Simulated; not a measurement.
# HfSi3: from a guess to a relaxed structure, part 2 of 2

Aim: relax a trial structure of HfSi3 and see where it ends.

DFT PBE, scalar-relativistic, plane waves, PAW.

## (3) Relaxation on the finer mesh

input.yaml

```yaml
crystal:
  lattice:
    - [3.98198793, 0.0, 0.0]
    - [0.0, 3.98198793, 0.0]
    - [0.0, 0.0, 3.88449237]
  atoms:
    - { symbol: Hf, position: [0.0, 0.0, 0.0] }
    - { symbol: Si, position: [0.0, 0.5, 0.5] }
    - { symbol: Si, position: [0.5, 0.0, 0.5] }
    - { symbol: Si, position: [0.5, 0.5, 0.0] }
basis:
  ecutwfc: 420
kpoints:
  mp_grid: { grid: [12, 12, 12] }
hamiltonian:
  xc: pbe
scf:
  occupations: { method: gaussian, width: 0.1 }
output:
  forces: true
  stress: true
  eigenvalues: true
relax:
  adjacent_minimum: "off"
  f_tol: 0.01
  max_steps: 80
  cell: { stress_tol: 0.05 }
```

Run with:

```bash
> dft run input.yaml --threads 1 --pin off --max-ram 2560MiB --backend cpu --events-out ev --progress --plain --runs-dir out
```

The program printed:

```text
Warning: RAYON_NUM_THREADS=1 ignored (pool sized by the plan → 1); use --threads N
Engine: dft, x86_64-unknown-linux-gnu
Pseudopotentials: kind: paw
Pseudopotential: Hf, paw, valence charge 26, recommended cutoff 420 eV (normal), Hf.paw
Pseudopotential: Si, paw, valence charge 4, recommended cutoff 420 eV (normal), Si.paw
Functional definition: PBE
  parameter kappa = 0.804
  parameter beta = 0.06672455060314922
  exchange = pbe_x(kappa = kappa, mu = beta*pi^2/3)
  correlation = pbe_c(beta = beta)
Crystal: 4 atoms, lattice volume = 61.593 Å³
Basis set: ecut = 420 eV, 1229 PW (Γ), exchange–correlation on 54×54×54 points (8 copies of the dense FFT grid, shifted against one another)
Bands: 23, of which v1, the nominal top of the filled ones, is band 19 counted from 1 (18 counted from 0)
Symmetry: 16 space group operations
Space group: P4/mmm (ITA 123), of the structure as read, at distance tolerance 3.9e-5 Å
k-points: 196 of 1728
Non-local potential: Hf, projectors of the file, l = 0: 3, l = 1: 2, l = 2: 2, l = 3: 3
Non-local potential: Si, projectors of the file, l = 0: 2, l = 1: 2, l = 2: 2
PAW form: soft (Blöchl's): semilocal exchange-correlation on the pseudo side does not see the compensation charge
PAW one-centre angular grid: Hf, 590 points (default); XC on 64 Gauss nodes
PAW one-centre angular grid: Si, 110 points (default); XC on 64 Gauss nodes
Initial density: superposition of atomic densities (neutral atoms: chi_scale 0, normalization atom), corrected by the library's trained network
Initial wavefunctions: pseudopotential atomic-orbital guess
Functional: x = pbe(κ = 0.804, μ = 0.2195149727645171), c = pbe(β = 0.06672455060314922)
SCF iter   1: F=—  HF=-17628.984253 eV  |F-HF|=—  |Δ(HF+E_count)|=         —  Δρ=3.78e-3  dr2=1.75e-2  ethr=1.77e-3  ⟨swp⟩=5.5  Hψ=19583  notcnv=0
preconditioner: auto → Kerker (q_TF=auto, 2.517 Å⁻¹)  [metal: Δε(μ)=0.012 eV  Ē_g=10.286 eV  σ=0.100 eV  W_gap=0.07  n_scr=18 (ndim 8)  ℏωp=25.9 eV  f_vac=0.000  D(μ)=1.45/eV (n_scr^D=6)]
SCF iter   2: F=—  HF=-17628.983015 eV  |F-HF|=—  |Δ(HF+E_count)|=   1.24e-3  Δρ=2.33e-3  dr2=6.48e-3  ethr=4.60e-5  ⟨swp⟩=1.5  Hψ=6246  notcnv=0
SCF iter   3: F=—  HF=-17628.981703 eV  |F-HF|=—  |Δ(HF+E_count)|=   1.31e-3  Δρ=6.15e-4  dr2=3.08e-4  ethr=1.70e-5  ⟨swp⟩=2.3  Hψ=7583  notcnv=0
SCF iter   4: F=—  HF=-17628.981381 eV  |F-HF|=—  |Δ(HF+E_count)|=   3.22e-4  Δρ=2.79e-4  dr2=5.87e-5  ethr=8.11e-7  ⟨swp⟩=2.0  Hψ=8222  notcnv=0
SCF iter   5: F=—  HF=-17628.981396 eV  |F-HF|=—  |Δ(HF+E_count)|=   1.48e-5  Δρ=8.64e-5  dr2=3.90e-6  ethr=1.54e-7  ⟨swp⟩=2.8  Hψ=7543  notcnv=0
SCF iter   6: F=—  HF=-17628.981396 eV  |F-HF|=—  |Δ(HF+E_count)|=   3.82e-7  Δρ=1.55e-5  dr2=1.04e-7  ethr=1.03e-8  ⟨swp⟩=2.0  Hψ=5719  notcnv=0
SCF iter   7: F=-17628.981396 eV  HF=-17628.981396 eV  |F-HF|=2.23e-9  |Δ(HF+E_count)|=   2.82e-8  Δρ=2.79e-6  dr2=4.21e-9  ethr=2.63e-10  ⟨swp⟩=4.8  Hψ=16008  notcnv=0
SCF 1 converged in 7 iterations: F = -17628.981396 eV  dr2 = 4.21e-9
relax step   1: F+E_penalty+E_count = -17628.98139643 eV  Δ(F+E_penalty+E_count) = +0.000e0 eV  max|allowed force component| = 2.221e-29 eV/Å  Δτ_max = 0.0000 Å  P = +2.327 GPa  Ω = 61.593 Å³  (7 SCF iters, dr2 threshold 1.00e-7 eV, accepted)
Crystal: 4 atoms, lattice volume = 63.269 Å³
Initial density: handed on by an earlier stage of this run
Initial wavefunctions: those handed on with the density
iter 1 solved again at ethr=1.23e-5 eV; its pass at ethr=3.10e-3 eV (dr2=4.68e-3 eV) is discarded
SCF iter   1: F=—  HF=-17628.992820 eV  |F-HF|=—  |Δ(HF+E_count)|=         —  Δρ=1.79e-3  dr2=4.58e-3  ethr=1.23e-5  ⟨swp⟩=1.1  Hψ=24208  notcnv=0
preconditioner: auto → Kerker (q_TF=auto, 2.506 Å⁻¹)  [metal: Δε(μ)=0.005 eV  Ē_g=10.227 eV  σ=0.100 eV  W_gap=0.03  n_scr=18 (ndim 8)  ℏωp=25.6 eV  f_vac=0.000  D(μ)=1.50/eV (n_scr^D=6)]
SCF iter   2: F=—  HF=-17628.991930 eV  |F-HF|=—  |Δ(HF+E_count)|=   8.90e-4  Δρ=9.82e-4  dr2=1.38e-3  ethr=1.20e-5  ⟨swp⟩=1.5  Hψ=4655  notcnv=0
SCF iter   3: F=—  HF=-17628.991532 eV  |F-HF|=—  |Δ(HF+E_count)|=   3.98e-4  Δρ=1.55e-4  dr2=2.21e-5  ethr=3.63e-6  ⟨swp⟩=2.0  Hψ=5886  notcnv=0
SCF iter   4: F=—  HF=-17628.991525 eV  |F-HF|=—  |Δ(HF+E_count)|=   7.26e-6  Δρ=6.32e-5  dr2=2.87e-6  ethr=5.82e-8  ⟨swp⟩=2.0  Hψ=8239  notcnv=0
SCF iter   5: F=—  HF=-17628.991523 eV  |F-HF|=—  |Δ(HF+E_count)|=   2.57e-6  Δρ=2.10e-5  dr2=3.06e-7  ethr=1.05e-9  ⟨swp⟩=6.8  Hψ=23595  notcnv=0
SCF iter   6: F=-17628.991522 eV  HF=-17628.991522 eV  |F-HF|=3.57e-9  |Δ(HF+E_count)|=   2.10e-7  Δρ=7.26e-6  dr2=3.85e-8  ethr=8.06e-10  ⟨swp⟩=4.1  Hψ=15731  notcnv=0
SCF 2 converged in 6 iterations: F = -17628.991522 eV  dr2 = 3.85e-8
relax step   2: F+E_penalty+E_count = -17628.99152244 eV  Δ(F+E_penalty+E_count) = -1.013e-2 eV  max|allowed force component| = 5.978e-30 eV/Å  Δτ_max = 0.0000 Å  P = -0.884 GPa  Ω = 63.269 Å³  energy of the carried Pulay correction = -4.295e-4 eV  (6 SCF iters, dr2 threshold 4.00e-7 eV, accepted)
Crystal: 4 atoms, lattice volume = 62.851 Å³
iter 1 solved again at ethr=8.04e-7 eV; its pass at ethr=3.10e-3 eV (dr2=3.05e-4 eV) is discarded
SCF iter   1: F=—  HF=-17628.993563 eV  |F-HF|=—  |Δ(HF+E_count)|=         —  Δρ=4.74e-4  dr2=3.02e-4  ethr=8.04e-7  ⟨swp⟩=2.0  Hψ=23872  notcnv=0
preconditioner: auto → Kerker (q_TF=auto, 2.509 Å⁻¹)  [metal: Δε(μ)=0.013 eV  Ē_g=10.237 eV  σ=0.100 eV  W_gap=0.07  n_scr=18 (ndim 8)  ℏωp=25.7 eV  f_vac=0.000  D(μ)=1.52/eV (n_scr^D=6)]
SCF iter   2: F=—  HF=-17628.993513 eV  |F-HF|=—  |Δ(HF+E_count)|=   5.04e-5  Δρ=2.57e-4  dr2=8.62e-5  ethr=7.95e-7  ⟨swp⟩=1.6  Hψ=4701  notcnv=0
SCF iter   3: F=—  HF=-17628.993487 eV  |F-HF|=—  |Δ(HF+E_count)|=   2.56e-5  Δρ=4.31e-5  dr2=1.87e-6  ethr=2.27e-7  ⟨swp⟩=2.0  Hψ=5792  notcnv=0
SCF iter   4: F=—  HF=-17628.993487 eV  |F-HF|=—  |Δ(HF+E_count)|=   3.82e-8  Δρ=3.46e-5  dr2=8.27e-7  ethr=1.05e-9  ⟨swp⟩=6.5  Hψ=23290  notcnv=0
SCF iter   5: F=-17628.993486 eV  HF=-17628.993486 eV  |F-HF|=2.91e-8  |Δ(HF+E_count)|=   9.68e-7  Δρ=8.64e-6  dr2=4.78e-8  ethr=1.05e-9  ⟨swp⟩=5.8  Hψ=20531  notcnv=0
SCF 3 converged in 5 iterations: F = -17628.993486 eV  dr2 = 4.78e-8
relax step   3: F+E_penalty+E_count = -17628.99348625 eV  Δ(F+E_penalty+E_count) = -1.964e-3 eV  max|allowed force component| = 3.599e-30 eV/Å  Δτ_max = 0.0000 Å  P = -0.148 GPa  Ω = 62.851 Å³  energy of the carried Pulay correction = -3.263e-4 eV  (5 SCF iters, dr2 threshold 4.00e-7 eV, accepted)
Crystal: 4 atoms, lattice volume = 62.787 Å³
Basis set: ecut = 420 eV, 1237 PW (Γ), exchange–correlation on 54×54×54 points (8 copies of the dense FFT grid, shifted against one another)
iter 1 solved again at ethr=3.99e-7 eV; its pass at ethr=3.10e-3 eV (dr2=1.52e-4 eV) is discarded
SCF iter   1: F=—  HF=-17628.993944 eV  |F-HF|=—  |Δ(HF+E_count)|=         —  Δρ=3.97e-4  dr2=1.81e-4  ethr=3.99e-7  ⟨swp⟩=2.2  Hψ=24063  notcnv=0
preconditioner: auto → Kerker (q_TF=auto, 2.509 Å⁻¹)  [metal: Δε(μ)=0.005 eV  Ē_g=10.242 eV  σ=0.100 eV  W_gap=0.03  n_scr=18 (ndim 8)  ℏωp=25.7 eV  f_vac=0.000  D(μ)=1.51/eV (n_scr^D=6)]
SCF iter   2: F=—  HF=-17628.993922 eV  |F-HF|=—  |Δ(HF+E_count)|=   2.25e-5  Δρ=2.36e-4  dr2=6.32e-5  ethr=3.99e-7  ⟨swp⟩=1.3  Hψ=4657  notcnv=0
SCF iter   3: F=—  HF=-17628.993904 eV  |F-HF|=—  |Δ(HF+E_count)|=   1.79e-5  Δρ=2.96e-5  dr2=8.85e-7  ethr=1.66e-7  ⟨swp⟩=2.0  Hψ=5818  notcnv=0
SCF iter   4: F=—  HF=-17628.993904 eV  |F-HF|=—  |Δ(HF+E_count)|=   2.13e-7  Δρ=1.35e-5  dr2=1.21e-7  ethr=5.23e-10  ⟨swp⟩=6.3  Hψ=22772  notcnv=0
SCF iter   5: F=-17628.993904 eV  HF=-17628.993904 eV  |F-HF|=8.99e-9  |Δ(HF+E_count)|=   1.52e-7  Δρ=5.91e-6  dr2=1.96e-8  ethr=3.18e-10  ⟨swp⟩=4.7  Hψ=16581  notcnv=0
SCF 4 converged in 5 iterations: F = -17628.993904 eV  dr2 = 1.96e-8
relax step   4: F+E_penalty+E_count = -17628.99390371 eV  Δ(F+E_penalty+E_count) = -4.175e-4 eV  max|allowed force component| = 2.564e-30 eV/Å  Δτ_max = 0.0000 Å  P = -0.039 GPa  Ω = 62.787 Å³  energy of the carried Pulay correction = -3.125e-4 eV  (5 SCF iters, dr2 threshold 1.99e-7 eV, accepted)
Crystal: 4 atoms, lattice volume = 62.766 Å³
iter 1 solved again at ethr=5.26e-8 eV; its pass at ethr=3.10e-3 eV (dr2=2.00e-5 eV) is discarded
SCF iter   1: F=—  HF=-17628.993940 eV  |F-HF|=—  |Δ(HF+E_count)|=         —  Δρ=1.43e-4  dr2=2.39e-5  ethr=5.26e-8  ⟨swp⟩=2.2  Hψ=24014  notcnv=0
preconditioner: auto → Kerker (q_TF=auto, 2.509 Å⁻¹)  [metal: Δε(μ)=0.017 eV  Ē_g=10.242 eV  σ=0.100 eV  W_gap=0.09  n_scr=18 (ndim 8)  ℏωp=25.7 eV  f_vac=0.000  D(μ)=1.51/eV (n_scr^D=6)]
SCF iter   2: F=—  HF=-17628.993951 eV  |F-HF|=—  |Δ(HF+E_count)|=   1.10e-5  Δρ=8.52e-5  dr2=8.37e-6  ethr=5.26e-8  ⟨swp⟩=1.4  Hψ=4685  notcnv=0
SCF iter   3: F=—  HF=-17628.993944 eV  |F-HF|=—  |Δ(HF+E_count)|=   7.34e-6  Δρ=1.20e-5  dr2=1.31e-7  ethr=2.20e-8  ⟨swp⟩=2.0  Hψ=5818  notcnv=0
SCF iter   4: F=—  HF=-17628.993944 eV  |F-HF|=—  |Δ(HF+E_count)|=   4.19e-8  Δρ=7.87e-6  dr2=4.99e-8  ethr=3.96e-11  ⟨swp⟩=5.6  Hψ=21239  notcnv=0
SCF iter   5: F=-17628.993944 eV  HF=-17628.993944 eV  |F-HF|=6.38e-9  |Δ(HF+E_count)|=   4.47e-8  Δρ=2.76e-6  dr2=4.88e-9  ethr=3.96e-11  ⟨swp⟩=3.0  Hψ=20161  notcnv=0
SCF 5 converged in 5 iterations: F = -17628.993944 eV  dr2 = 4.88e-9
relax step   5: F+E_penalty+E_count = -17628.99394359 eV  Δ(F+E_penalty+E_count) = -3.988e-5 eV  max|allowed force component| = 2.564e-30 eV/Å  Δτ_max = 0.0000 Å  P = -0.000 GPa  Ω = 62.766 Å³  energy of the carried Pulay correction = -3.080e-4 eV  (5 SCF iters, dr2 threshold 1.51e-8 eV, accepted)
Initial wavefunctions: pseudopotential atomic-orbital guess (no wavefunctions were taken with the density)
iter 1 solved again at ethr=1.38e-8 eV; its pass at ethr=3.10e-3 eV (dr2=5.23e-6 eV) is discarded
SCF iter   1: F=—  HF=-17628.994298 eV  |F-HF|=—  |Δ(HF+E_count)|=         —  Δρ=2.63e-5  dr2=5.26e-8  ethr=1.38e-8  ⟨swp⟩=3.4  Hψ=33280  notcnv=0
preconditioner: auto → Kerker (q_TF=auto, 2.509 Å⁻¹)  [metal: Δε(μ)=0.017 eV  Ē_g=10.242 eV  σ=0.100 eV  W_gap=0.10  n_scr=18 (ndim 8)  ℏωp=25.7 eV  f_vac=0.000  D(μ)=1.51/eV (n_scr^D=6)]
SCF iter   2: F=—  HF=-17628.994307 eV  |F-HF|=—  |Δ(HF+E_count)|=   8.53e-6  Δρ=1.55e-5  dr2=5.34e-8  ethr=1.38e-10  ⟨swp⟩=2.1  Hψ=8338  notcnv=0
SCF iter   3: F=—  HF=-17628.994307 eV  |F-HF|=—  |Δ(HF+E_count)|=   4.30e-8  Δρ=9.35e-6  dr2=1.06e-8  ethr=1.38e-10  ⟨swp⟩=2.2  Hψ=8045  notcnv=0
SCF iter   4: F=—  HF=-17628.994307 eV  |F-HF|=—  |Δ(HF+E_count)|=   4.08e-8  Δρ=1.10e-6  dr2=2.74e-10  ethr=2.78e-11  ⟨swp⟩=2.1  Hψ=7278  notcnv=0
SCF iter   5: F=-17628.994307 eV  HF=-17628.994307 eV  |F-HF|=7.28e-12  |Δ(HF+E_count)|=  3.97e-10  Δρ=2.87e-7  dr2=2.48e-11  ethr=1.00e-12  ⟨swp⟩=2.9  Hψ=18108  notcnv=0
SCF 6 converged in 5 iterations: F = -17628.994307 eV  dr2 = 2.48e-11
relax step   6: F+E_penalty+E_count = -17628.99430681 eV  Δ(F+E_penalty+E_count) = -3.632e-4 eV  max|allowed force component| = 1.415e-29 eV/Å  Δτ_max = 0.0000 Å  P = +0.005 GPa  Ω = 62.766 Å³  stress off target by 1.87e-2 GPa  SCF on the basis re-selected at this cell (its energy is not comparable with the rows above)  (5 SCF iters)
basis re-selected at this cell: Δ(F+E_penalty+E_count) = -3.632e-4 eV, ΔP = +0.005 GPa vs the last step (what re-selecting the basis moved, of the pressure what is left beyond the Pulay correction that the steps carried, after the strain that the cell walked since its last selection, with what the two solves' SCF thresholds leave and, on support functions, any second-order correction that the steps lacked; it is no measure of the basis error at this ecutwfc). This SCF's stress stands 1.87e-2 GPa from its target on what of the cell is left free (relax.cell.stress_tol is 5.00e-2 GPa) and its largest allowed force component is 1.42e-29 eV/Å (relax.f_tol is 1.00e-2 eV/Å): within both
SCF converged after 5 iterations
Free energy (F): -17628.994307 eV
Harris-Foulkes:  -17628.994307 eV  (|F-HF|=7.28e-12)
Internal energy: -17628.986780 eV  (E = F + TS)
E sigma→0 (E₀):  -17628.990543 eV
Entropy (-TS):   -0.007527 eV (-1.882 meV/atom)
Fermi energy:    14.948999 eV
--- Per-component energies (eV) ---
  E_band       = -5.667676
  E_kinetic    = 548.882843
  E_local      = -6797.279885  (includes V_loc(G=0)·N_el)
  E_nonlocal   = -1168.161732
  E_hartree    = 3202.002362
  E_xc         = -468.902882
  E_vxc        = -410.989126  (∫ρ·V_xc dr)
  E_paw        = -8464.133917  (= ΣΔE_a)
  E_vpaw       = 1417.875301  (= ΣTr[D̂ρ^β])
  E_aug_tail   = 0.000019  (compensation charges beyond the density's cutoff)
  E_ewald      = -4481.393589
  E_smearing   = -0.007527  (= −TS)
  E_closure    = 0.000000  (closes the sum)
  Σ components = -17628.994307   (vs F -17628.994307, Δ=0.00e0)
--- Forces (eV/Å), atoms counted from 1 ---
  atom   1  Hf     0.00000000     0.00000000     0.00000000
  atom   2  Si     0.00000000     0.00000000     0.00000000
  atom   3  Si    -0.00000000     0.00000000     0.00000000
  atom   4  Si    -0.00000000    -0.00000000     0.00000000
  max |Σ_I F_I| component: 1.91e-29 eV/Å
--- Stress (GPa, compression-positive) ---
       -0.002056       0.000000       0.000000
        0.000000      -0.002056       0.000000
        0.000000       0.000000       0.018730
  P = ⅓ Tr σ = 0.0049 GPa (0.049 kbar)
--- Band table (eV; the first three rows and the last of 196) ---
  k-point 0: bands = ["-47.6121", "-16.3278", "-16.3278", "-16.3276", "1.5580", "2.3946", "2.3946", "2.3946", "2.4012", "2.4012", "2.4012", "2.4125", "8.9420", "8.9471", "10.7549", "10.7549", "10.7597", "14.7805", "14.9001", "14.9018", "14.9018", "17.0901", "17.0901"]
  k-point 1: bands = ["-47.6121", "-16.3316", "-16.3275", "-16.3275", "1.6300", "2.3941", "2.3949", "2.3949", "2.4008", "2.4015", "2.4015", "2.4123", "8.5421", "9.0049", "10.7481", "10.7481", "11.0237", "14.7081", "14.7081", "14.9304", "15.0749", "16.1091", "17.4410"]
  k-point 2: bands = ["-47.6119", "-16.3426", "-16.3265", "-16.3265", "1.8439", "2.3927", "2.3956", "2.3956", "2.3999", "2.4024", "2.4024", "2.4120", "7.6967", "9.1929", "10.7256", "10.7256", "11.5509", "14.3581", "14.3581", "14.9484", "15.0164", "15.8043", "18.0196"]
  k-point 195: bands = ["-47.6096", "-16.3705", "-16.3704", "-16.3704", "2.4008", "2.4015", "2.4015", "2.4015", "2.4027", "2.4027", "2.4027", "6.5068", "6.5068", "6.5075", "8.1303", "9.9083", "9.9083", "9.9105", "13.9504", "17.1032", "17.1072", "18.9169", "18.9192"]
--- Relaxed structure (5 steps of the walk, 5 accepted, 1 SCFs on fresh bases) ---
  F+E_penalty+E_count = -17628.99430681 eV   max|allowed force component| = 1.415e-29 eV/Å   (the final SCF, on the basis selected at the relaxed cell)
  cell:  # Å, volume = 62.7660 Å³
    - [3.974636366085969, 9.709548725132481e-34, 5.437355926117942e-33]
    - [9.709548725132481e-34, 3.974636366085969, 9.224071288875859e-34]
    - [4.546483338567754e-33, 8.998227812803627e-34, 3.97310154839592]
  atoms:
    - { symbol: Hf, position: [-5.60330512398816e-34, -9.446492527744353e-37, -9.683586848263832e-37] }
    - { symbol: Si, position: [5.615349401961033e-34, 0.5, 0.5] }
    - { symbol: Si, position: [0.5, -3.2118074594330645e-36, 0.5] }
    - { symbol: Si, position: [0.5, 0.5, -1.936717369651249e-37] }
```

It took 3.6 min on 1 thread of Intel Xeon at 2.50GHz (Skylake/Cascade Lake), shared host; peak memory 0.54 GiB.

Relaxation path:

| step | energy from step 1 (eV/cell) | largest force component (eV/Å) | pressure (GPa) | volume (Å³) |
| --- | --- | --- | --- | --- |
| 1 | 0.0000 | 0.0000 | 2.33 | 61.59 |
| 2 | -0.0101 | 0.0000 | -0.88 | 63.27 |
| 3 | -0.0121 | 0.0000 | -0.15 | 62.85 |
| 4 | -0.0125 | 0.0000 | -0.04 | 62.79 |
| 5 | -0.0125 | 0.0000 | 0.00 | 62.77 |
| 6 | -0.0129 | 0.0000 | 0.00 | 62.77 |

Step 1 is the start. Step 6 repeats the geometry before it on a plane-wave basis chosen anew for that cell, so its energy need not be comparable with the rows above.

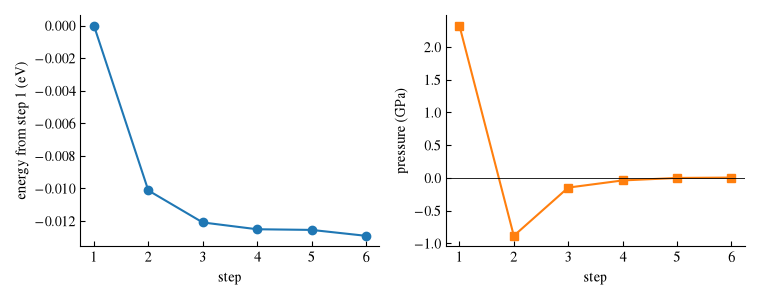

Energy and pressure along the relaxation.

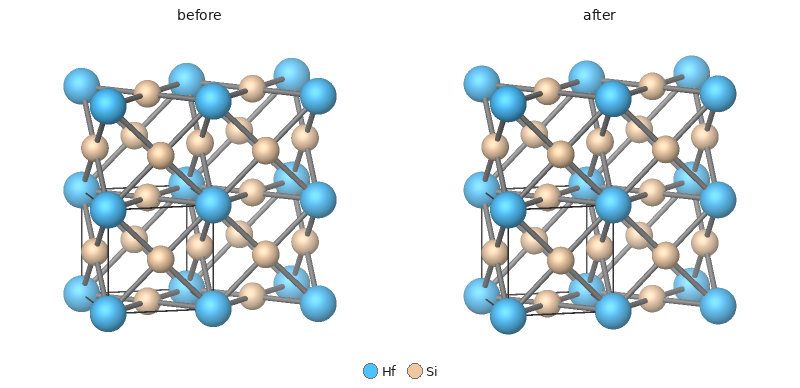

The structure before (left) and after (right) the relaxation, drawn at the same scale.

|  | before | after | change |
| --- | --- | --- | --- |
| a (Å) | 3.982 | 3.975 | -0.2 % |
| b (Å) | 3.982 | 3.975 | -0.2 % |
| c (Å) | 3.884 | 3.973 | +2.3 % |
| volume (Å³/atom) | 15.40 | 15.69 | +1.9 % |
| shortest distance (Å) | 2.781 | 2.810 | +1.0 % |
| space group (0.01 Å) | P4/mmm | Pm-3m | changed |

Forces and stress were held to the start's 16 operations: a distortion of lower symmetry was not tested.

## (4) Summary of results

The summary covers parts 1 to 2. Changes of volume or cell count from the first structure of part 1.

| quantity | value |
| --- | --- |
| symmetry at the end (tolerance 0.05 Å) | space group Pm-3m (No. 221) |
| conventional cell | a = 3.974 Å, b = 3.974 Å, c = 3.974 Å, α = 90.00°, β = 90.00°, γ = 90.00° |
| volume | 15.69 Å³/atom |
| energy over the elements | -0.05 eV/atom |
| gap on the mesh | none (metal) |

The symmetry goes from space group P4/mmm (No. 123) to space group Pm-3m (No. 221) (read at 0.05 Å; 0.001 Å gives P4/mmm (No. 123)), and the volume per atom grows by 1.9 % from the first guess. It lies below the elements, which doesn't yet make it stable: competing phases were not computed in this session. No finished test with a distortion of lower symmetry is shown, so the end may be a saddle point. Spin-orbit coupling is left out for Hf.
